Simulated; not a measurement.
## Run report: SiH4O, molecular dynamics (part 1 of 3)

The run: molecular dynamics of SiH4O. Method and program: RKS PBE0-D4/def2-SVP.

It belongs to a series of runs on one base structure; here: dynamics from the start.

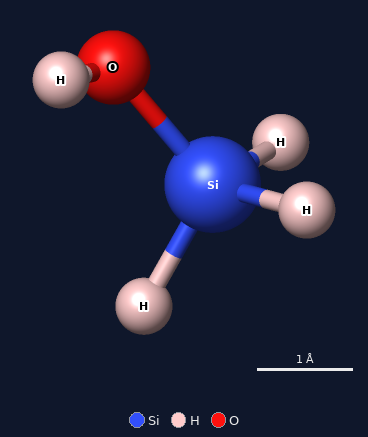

The structure as given in the input (ball-and-stick view, seen at a tilt). Bond lengths as drawn: H–O 0.96 Å, H–Si 1.49 to 1.50 Å and O–Si 1.67 Å.

Results in brief

- outcome: finished
- mean temperature over the second half: 125 K
- trajectory: 250 steps, 62.5 fs
- ensemble: nvt_langevin
- temperature in the input: 200.0 K
- time step: 0.25 fs
- potential energy (last step): −9980.6235 eV
- mean-field energy (last step): −9980.5706 eV
- largest force (length of the vector) (last step): 1.784 eV/Å
- hardware: 1 thread of Intel Xeon (Granite Rapids), 32 GiB of memory available, shared host
- wall time: 2.3 min
- peak memory: 0.1 GiB

So short a trajectory is not equilibrated. The logged temperature at the start can lie below the typed one, since it is counted over all degrees of freedom. The mean temperature stays far from the 200 K of the thermostat over the second half: the run isn't equilibrated.

The input
```yaml
crystal:
  periodic: [false, false, false]
  atoms:
    - { symbol: Si, position_ang: [-0.02085, -0.030027, -0.040457] }
    - { symbol: H, position_ang: [-0.094892, 0.022831, 1.454396] }
    - { symbol: H, position_ang: [1.400646, 0.052976, -0.470108] }
    - { symbol: O, position_ang: [-0.798512, 1.261188, -0.749215] }
    - { symbol: H, position_ang: [-1.738494, 1.353314, -0.571228] }
    - { symbol: H, position_ang: [-0.599199, -1.340682, -0.476987] }
basis:
  gaussian: { orbitals: def2-SVP }
hamiltonian:
  xc: pbe0
  dispersion: d4
md:
  timestep: 0.25
  n_steps: 250
  ensemble: nvt_langevin
  temperature: 200.0
  initial_velocities: maxwell_boltzmann
  seed: 426250
  friction: 0.005
```

Command:
```bash
dft run input.yaml --threads 1 --pin off --max-ram 2048MiB --backend cpu --events-out ev --progress --plain --runs-dir out
```

Log
```
Engine: dft, x86_64-unknown-linux-gnu
Functional definition: PBE0
  parameter a = 0.25
  parameter kappa = 0.804
  parameter beta = 0.06672455060314922
  exchange = (1 - a)*pbe_x(kappa = kappa, mu = beta*pi^2/3) + a*exact_x
  correlation = pbe_c(beta = beta)
533 factors; integrals over basis functions are off by at most 2.6e-4 eV
mean field evaluation 1: about -9977.4147 eV, gradient 4.4e1 eV
mean field evaluation 2: about -9971.7564 eV, gradient 7.0e1 eV
mean field evaluation 4: about -9980.6850 eV, gradient 6.2e-1 eV
mean field evaluation 8: about -9980.6867 eV, gradient 2.1e-3 eV
mean field -9980.68665961 eV, -366.7834695883 hartree, gradient 5.5e-5 eV, S^2 0.000000; 0 other end points of the search recorded, 0 dependent functions left out
the calculation of the forces begins
reference -9980.68668085 eV, -366.7834703687 hartree; 13, 13 occupied and 39, 39 virtual orbitals, 533 factors
md step     0: t =     0.00 fs  T =   166.7 K  F+E_penalty+E_count = -9980.73959577 eV  E_kin = 0.129260 eV  (20 SCF iters)
these checks for a lower state are left out or cut short: starts, cluster_reference, orbital_swaps, neighbouring_geometries, increment
533 factors; integrals over basis functions are off by at most 2.6e-4 eV
mean field evaluation 16: about -9980.6859 eV, gradient 2.1e-4 eV
mean field -9980.68593485 eV, -366.7834429536 hartree, gradient 1.8e-5 eV, S^2 0.000000; 0 other end points of the search recorded, 0 dependent functions left out
the calculation of the forces begins
reference -9980.68595610 eV, -366.7834437346 hartree; 13, 13 occupied and 39, 39 virtual orbitals, 533 factors
md step     1: t =     0.25 fs  T =   174.6 K  F+E_penalty+E_count = -9980.73887985 eV  E_kin = 0.135408 eV  (20 SCF iters)
[... from here on the SCF iterations and repeated set-up lines of each step are left out, up to the last step ...]
md step     2: t =     0.50 fs  T =   174.8 K  F+E_penalty+E_count = -9980.73671719 eV  E_kin = 0.135595 eV  (20 SCF iters)
md step     3: t =     0.75 fs  T =   166.0 K  F+E_penalty+E_count = -9980.73327190 eV  E_kin = 0.128778 eV  (20 SCF iters)
md step     4: t =     1.00 fs  T =   159.9 K  F+E_penalty+E_count = -9980.72890762 eV  E_kin = 0.124040 eV  (20 SCF iters)
md step     5: t =     1.25 fs  T =   150.9 K  F+E_penalty+E_count = -9980.72392248 eV  E_kin = 0.117018 eV  (20 SCF iters)
md step     6: t =     1.50 fs  T =   147.6 K  F+E_penalty+E_count = -9980.71850779 eV  E_kin = 0.114452 eV  (20 SCF iters)
md step     7: t =     1.75 fs  T =   135.8 K  F+E_penalty+E_count = -9980.71292359 eV  E_kin = 0.105310 eV  (20 SCF iters)
md step     8: t =     2.00 fs  T =   131.7 K  F+E_penalty+E_count = -9980.70748133 eV  E_kin = 0.102178 eV  (20 SCF iters)
md step     9: t =     2.25 fs  T =   124.9 K  F+E_penalty+E_count = -9980.70241346 eV  E_kin = 0.096894 eV  (17 SCF iters)
md step    10: t =     2.50 fs  T =   118.9 K  F+E_penalty+E_count = -9980.69797304 eV  E_kin = 0.092183 eV  (17 SCF iters)
md step    11: t =     2.75 fs  T =   112.5 K  F+E_penalty+E_count = -9980.69418464 eV  E_kin = 0.087236 eV  (17 SCF iters)
md step    12: t =     3.00 fs  T =   113.4 K  F+E_penalty+E_count = -9980.69107059 eV  E_kin = 0.087918 eV  (20 SCF iters)
md step    13: t =     3.25 fs  T =   110.3 K  F+E_penalty+E_count = -9980.68840372 eV  E_kin = 0.085557 eV  (19 SCF iters)
md step    14: t =     3.50 fs  T =   101.9 K  F+E_penalty+E_count = -9980.68598789 eV  E_kin = 0.079017 eV  (20 SCF iters)
md step    15: t =     3.75 fs  T =   103.1 K  F+E_penalty+E_count = -9980.68382752 eV  E_kin = 0.079974 eV  (20 SCF iters)
md step    16: t =     4.00 fs  T =    96.1 K  F+E_penalty+E_count = -9980.68190911 eV  E_kin = 0.074511 eV  (20 SCF iters)
md step    17: t =     4.25 fs  T =    93.8 K  F+E_penalty+E_count = -9980.68019502 eV  E_kin = 0.072780 eV  (20 SCF iters)
md step    18: t =     4.50 fs  T =    95.4 K  F+E_penalty+E_count = -9980.67857126 eV  E_kin = 0.074001 eV  (20 SCF iters)
md step    19: t =     4.75 fs  T =    92.4 K  F+E_penalty+E_count = -9980.67694623 eV  E_kin = 0.071674 eV  (20 SCF iters)
md step    20: t =     5.00 fs  T =    91.0 K  F+E_penalty+E_count = -9980.67527126 eV  E_kin = 0.070592 eV  (21 SCF iters)
md step    21: t =     5.25 fs  T =    85.8 K  F+E_penalty+E_count = -9980.67368461 eV  E_kin = 0.066523 eV  (20 SCF iters)
md step    22: t =     5.50 fs  T =    81.4 K  F+E_penalty+E_count = -9980.67216586 eV  E_kin = 0.063144 eV  (20 SCF iters)
md step    23: t =     5.75 fs  T =    82.5 K  F+E_penalty+E_count = -9980.67088301 eV  E_kin = 0.064012 eV  (20 SCF iters)
md step    24: t =     6.00 fs  T =    83.3 K  F+E_penalty+E_count = -9980.67030304 eV  E_kin = 0.064595 eV  (16 SCF iters)
md step    25: t =     6.25 fs  T =    84.0 K  F+E_penalty+E_count = -9980.67055262 eV  E_kin = 0.065122 eV  (17 SCF iters)
md step    26: t =     6.50 fs  T =    82.6 K  F+E_penalty+E_count = -9980.67134839 eV  E_kin = 0.064034 eV  (17 SCF iters)
md step    27: t =     6.75 fs  T =    82.1 K  F+E_penalty+E_count = -9980.67240428 eV  E_kin = 0.063680 eV  (17 SCF iters)
md step    28: t =     7.00 fs  T =    83.2 K  F+E_penalty+E_count = -9980.67361387 eV  E_kin = 0.064538 eV  (17 SCF iters)
md step    29: t =     7.25 fs  T =    85.7 K  F+E_penalty+E_count = -9980.67491129 eV  E_kin = 0.066497 eV  (20 SCF iters)
md step    30: t =     7.50 fs  T =    85.4 K  F+E_penalty+E_count = -9980.67611199 eV  E_kin = 0.066237 eV  (19 SCF iters)
md step    31: t =     7.75 fs  T =    87.6 K  F+E_penalty+E_count = -9980.67711826 eV  E_kin = 0.067904 eV  (20 SCF iters)
md step    32: t =     8.00 fs  T =    84.2 K  F+E_penalty+E_count = -9980.67763954 eV  E_kin = 0.065296 eV  (19 SCF iters)
md step    33: t =     8.25 fs  T =    91.6 K  F+E_penalty+E_count = -9980.67736407 eV  E_kin = 0.071050 eV  (20 SCF iters)
md step    34: t =     8.50 fs  T =    92.1 K  F+E_penalty+E_count = -9980.67606459 eV  E_kin = 0.071390 eV  (20 SCF iters)
md step    35: t =     8.75 fs  T =    90.0 K  F+E_penalty+E_count = -9980.67359487 eV  E_kin = 0.069781 eV  (20 SCF iters)
md step    36: t =     9.00 fs  T =    83.8 K  F+E_penalty+E_count = -9980.67014867 eV  E_kin = 0.065025 eV  (19 SCF iters)
md step    37: t =     9.25 fs  T =    78.1 K  F+E_penalty+E_count = -9980.66612587 eV  E_kin = 0.060544 eV  (20 SCF iters)
md step    38: t =     9.50 fs  T =    74.8 K  F+E_penalty+E_count = -9980.66184936 eV  E_kin = 0.057982 eV  (20 SCF iters)
md step    39: t =     9.75 fs  T =    68.5 K  F+E_penalty+E_count = -9980.65754179 eV  E_kin = 0.053143 eV  (20 SCF iters)
md step    40: t =    10.00 fs  T =    60.5 K  F+E_penalty+E_count = -9980.65343378 eV  E_kin = 0.046898 eV  (20 SCF iters)
md step    41: t =    10.25 fs  T =    60.8 K  F+E_penalty+E_count = -9980.64998662 eV  E_kin = 0.047184 eV  (16 SCF iters)
md step    42: t =    10.50 fs  T =    60.4 K  F+E_penalty+E_count = -9980.64769666 eV  E_kin = 0.046829 eV  (17 SCF iters)
md step    43: t =    10.75 fs  T =    55.6 K  F+E_penalty+E_count = -9980.64669657 eV  E_kin = 0.043128 eV  (21 SCF iters)
md step    44: t =    11.00 fs  T =    55.8 K  F+E_penalty+E_count = -9980.64693551 eV  E_kin = 0.043270 eV  (17 SCF iters)
md step    45: t =    11.25 fs  T =    58.5 K  F+E_penalty+E_count = -9980.64843171 eV  E_kin = 0.045401 eV  (17 SCF iters)
md step    46: t =    11.50 fs  T =    62.0 K  F+E_penalty+E_count = -9980.65100275 eV  E_kin = 0.048074 eV  (17 SCF iters)
md step    47: t =    11.75 fs  T =    65.8 K  F+E_penalty+E_count = -9980.65456107 eV  E_kin = 0.051051 eV  (17 SCF iters)
md step    48: t =    12.00 fs  T =    70.7 K  F+E_penalty+E_count = -9980.65907685 eV  E_kin = 0.054855 eV  (20 SCF iters)
md step    49: t =    12.25 fs  T =    77.8 K  F+E_penalty+E_count = -9980.66401670 eV  E_kin = 0.060311 eV  (20 SCF iters)
md step    50: t =    12.50 fs  T =    88.2 K  F+E_penalty+E_count = -9980.66898821 eV  E_kin = 0.068436 eV  (20 SCF iters)
md step    51: t =    12.75 fs  T =   101.5 K  F+E_penalty+E_count = -9980.67375391 eV  E_kin = 0.078718 eV  (19 SCF iters)
md step    52: t =    13.00 fs  T =   103.6 K  F+E_penalty+E_count = -9980.67776443 eV  E_kin = 0.080383 eV  (23 SCF iters)
md step    53: t =    13.25 fs  T =   105.3 K  F+E_penalty+E_count = -9980.68075232 eV  E_kin = 0.081652 eV  (23 SCF iters)
md step    54: t =    13.50 fs  T =   108.2 K  F+E_penalty+E_count = -9980.68282279 eV  E_kin = 0.083945 eV  (20 SCF iters)
md step    55: t =    13.75 fs  T =   112.7 K  F+E_penalty+E_count = -9980.68417784 eV  E_kin = 0.087385 eV  (20 SCF iters)
md step    56: t =    14.00 fs  T =   117.4 K  F+E_penalty+E_count = -9980.68501506 eV  E_kin = 0.091023 eV  (20 SCF iters)
md step    57: t =    14.25 fs  T =   119.2 K  F+E_penalty+E_count = -9980.68568332 eV  E_kin = 0.092419 eV  (20 SCF iters)
md step    58: t =    14.50 fs  T =   114.9 K  F+E_penalty+E_count = -9980.68690123 eV  E_kin = 0.089125 eV  (20 SCF iters)
md step    59: t =    14.75 fs  T =   115.9 K  F+E_penalty+E_count = -9980.68891121 eV  E_kin = 0.089889 eV  (17 SCF iters)
md step    60: t =    15.00 fs  T =   120.2 K  F+E_penalty+E_count = -9980.69178994 eV  E_kin = 0.093229 eV  (16 SCF iters)
md step    61: t =    15.25 fs  T =   119.6 K  F+E_penalty+E_count = -9980.69535409 eV  E_kin = 0.092725 eV  (20 SCF iters)
md step    62: t =    15.50 fs  T =   121.1 K  F+E_penalty+E_count = -9980.69910835 eV  E_kin = 0.093887 eV  (19 SCF iters)
md step    63: t =    15.75 fs  T =   127.1 K  F+E_penalty+E_count = -9980.70279834 eV  E_kin = 0.098571 eV  (20 SCF iters)
md step    64: t =    16.00 fs  T =   136.0 K  F+E_penalty+E_count = -9980.70611208 eV  E_kin = 0.105514 eV  (20 SCF iters)
md step    65: t =    16.25 fs  T =   134.8 K  F+E_penalty+E_count = -9980.70872661 eV  E_kin = 0.104520 eV  (21 SCF iters)
md step    66: t =    16.50 fs  T =   141.3 K  F+E_penalty+E_count = -9980.71038093 eV  E_kin = 0.109549 eV  (20 SCF iters)
md step    67: t =    16.75 fs  T =   144.4 K  F+E_penalty+E_count = -9980.71081714 eV  E_kin = 0.111961 eV  (23 SCF iters)
md step    68: t =    17.00 fs  T =   143.5 K  F+E_penalty+E_count = -9980.70979831 eV  E_kin = 0.111262 eV  (23 SCF iters)
md step    69: t =    17.25 fs  T =   142.0 K  F+E_penalty+E_count = -9980.70714324 eV  E_kin = 0.110125 eV  (23 SCF iters)
md step    70: t =    17.50 fs  T =   135.0 K  F+E_penalty+E_count = -9980.70309557 eV  E_kin = 0.104711 eV  (22 SCF iters)
md step    71: t =    17.75 fs  T =   127.2 K  F+E_penalty+E_count = -9980.69816285 eV  E_kin = 0.098645 eV  (19 SCF iters)
md step    72: t =    18.00 fs  T =   116.0 K  F+E_penalty+E_count = -9980.69285216 eV  E_kin = 0.089989 eV  (20 SCF iters)
md step    73: t =    18.25 fs  T =   104.8 K  F+E_penalty+E_count = -9980.68782879 eV  E_kin = 0.081264 eV  (20 SCF iters)
md step    74: t =    18.50 fs  T =   102.0 K  F+E_penalty+E_count = -9980.68363071 eV  E_kin = 0.079124 eV  (20 SCF iters)
md step    75: t =    18.75 fs  T =    96.9 K  F+E_penalty+E_count = -9980.68039285 eV  E_kin = 0.075116 eV  (20 SCF iters)
md step    76: t =    19.00 fs  T =    94.4 K  F+E_penalty+E_count = -9980.67827162 eV  E_kin = 0.073214 eV  (17 SCF iters)
md step    77: t =    19.25 fs  T =    96.1 K  F+E_penalty+E_count = -9980.67778457 eV  E_kin = 0.074504 eV  (17 SCF iters)
md step    78: t =    19.50 fs  T =    87.9 K  F+E_penalty+E_count = -9980.67915780 eV  E_kin = 0.068167 eV  (17 SCF iters)
md step    79: t =    19.75 fs  T =    93.7 K  F+E_penalty+E_count = -9980.68204022 eV  E_kin = 0.072699 eV  (17 SCF iters)
md step    80: t =    20.00 fs  T =   109.3 K  F+E_penalty+E_count = -9980.68629143 eV  E_kin = 0.084731 eV  (20 SCF iters)
md step    81: t =    20.25 fs  T =   120.4 K  F+E_penalty+E_count = -9980.69158929 eV  E_kin = 0.093405 eV  (20 SCF iters)
md step    82: t =    20.50 fs  T =   123.7 K  F+E_penalty+E_count = -9980.69722540 eV  E_kin = 0.095941 eV  (20 SCF iters)
md step    83: t =    20.75 fs  T =   125.6 K  F+E_penalty+E_count = -9980.70266269 eV  E_kin = 0.097434 eV  (20 SCF iters)
md step    84: t =    21.00 fs  T =   132.5 K  F+E_penalty+E_count = -9980.70739098 eV  E_kin = 0.102762 eV  (23 SCF iters)
md step    85: t =    21.25 fs  T =   140.0 K  F+E_penalty+E_count = -9980.71088316 eV  E_kin = 0.108553 eV  (23 SCF iters)
md step    86: t =    21.50 fs  T =   135.3 K  F+E_penalty+E_count = -9980.71280278 eV  E_kin = 0.104961 eV  (21 SCF iters)
md step    87: t =    21.75 fs  T =   134.3 K  F+E_penalty+E_count = -9980.71312975 eV  E_kin = 0.104127 eV  (23 SCF iters)
md step    88: t =    22.00 fs  T =   131.3 K  F+E_penalty+E_count = -9980.71183531 eV  E_kin = 0.101837 eV  (23 SCF iters)
md step    89: t =    22.25 fs  T =   130.4 K  F+E_penalty+E_count = -9980.70902681 eV  E_kin = 0.101116 eV  (23 SCF iters)
md step    90: t =    22.50 fs  T =   126.3 K  F+E_penalty+E_count = -9980.70495887 eV  E_kin = 0.097926 eV  (20 SCF iters)
md step    91: t =    22.75 fs  T =   121.6 K  F+E_penalty+E_count = -9980.70001806 eV  E_kin = 0.094324 eV  (19 SCF iters)
md step    92: t =    23.00 fs  T =   114.9 K  F+E_penalty+E_count = -9980.69471994 eV  E_kin = 0.089083 eV  (20 SCF iters)
md step    93: t =    23.25 fs  T =   111.4 K  F+E_penalty+E_count = -9980.68954241 eV  E_kin = 0.086386 eV  (20 SCF iters)
md step    94: t =    23.50 fs  T =   103.5 K  F+E_penalty+E_count = -9980.68484570 eV  E_kin = 0.080286 eV  (20 SCF iters)
md step    95: t =    23.75 fs  T =   100.2 K  F+E_penalty+E_count = -9980.68092602 eV  E_kin = 0.077742 eV  (20 SCF iters)
md step    96: t =    24.00 fs  T =   103.9 K  F+E_penalty+E_count = -9980.67771928 eV  E_kin = 0.080570 eV  (20 SCF iters)
md step    97: t =    24.25 fs  T =   100.4 K  F+E_penalty+E_count = -9980.67516214 eV  E_kin = 0.077839 eV  (20 SCF iters)
md step    98: t =    24.50 fs  T =    97.8 K  F+E_penalty+E_count = -9980.67361988 eV  E_kin = 0.075820 eV  (20 SCF iters)
md step    99: t =    24.75 fs  T =    96.7 K  F+E_penalty+E_count = -9980.67305583 eV  E_kin = 0.074997 eV  (20 SCF iters)
md step   100: t =    25.00 fs  T =    96.7 K  F+E_penalty+E_count = -9980.67288543 eV  E_kin = 0.074984 eV  (20 SCF iters)
md step   101: t =    25.25 fs  T =   101.8 K  F+E_penalty+E_count = -9980.67235776 eV  E_kin = 0.078949 eV  (20 SCF iters)
md step   102: t =    25.50 fs  T =   101.1 K  F+E_penalty+E_count = -9980.67112055 eV  E_kin = 0.078382 eV  (23 SCF iters)
md step   103: t =    25.75 fs  T =    97.5 K  F+E_penalty+E_count = -9980.66906530 eV  E_kin = 0.075594 eV  (23 SCF iters)
md step   104: t =    26.00 fs  T =    98.2 K  F+E_penalty+E_count = -9980.66615052 eV  E_kin = 0.076144 eV  (23 SCF iters)
md step   105: t =    26.25 fs  T =    91.9 K  F+E_penalty+E_count = -9980.66249242 eV  E_kin = 0.071267 eV  (23 SCF iters)
md step   106: t =    26.50 fs  T =    82.2 K  F+E_penalty+E_count = -9980.65836887 eV  E_kin = 0.063782 eV  (21 SCF iters)
md step   107: t =    26.75 fs  T =    77.8 K  F+E_penalty+E_count = -9980.65420229 eV  E_kin = 0.060325 eV  (20 SCF iters)
```
